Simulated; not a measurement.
# Ti₀.₈₇₅Al₀.₁₂₅N: bonds in an alloy

A rock-salt alloy, Ti₀.₈₇₅Al₀.₁₂₅N, in a cell of 64 atoms. Calculated with the PBE functional (a plane-wave cutoff of 420 eV and 2 × 2 × 2 k-points). The mixed sites were filled at random, and cell and atoms were relaxed.

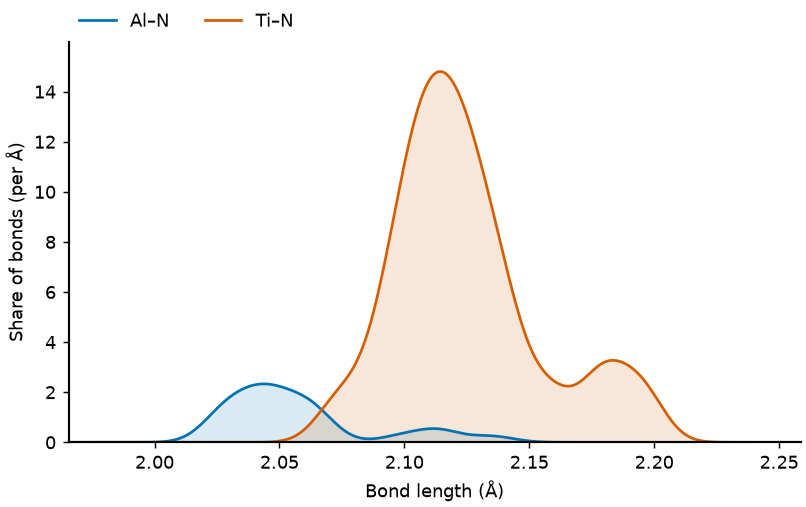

Al–N bonds average 2.057 Å and Ti–N bonds 2.125 Å. That is a difference of 0.07 Å between atoms that share one kind of site, so the atoms round them have to move. The mean over all bonds is 2.116 Å. The curves are smoothed by 0.009 Å.

Cost of the run (cell relaxation, PBE, Ti7AlN8, 64 atoms, k-mesh 2×2×2, cutoff 420 eV): 3.6 min of wall time on 4 threads of Arm Neoverse V2, shared host.
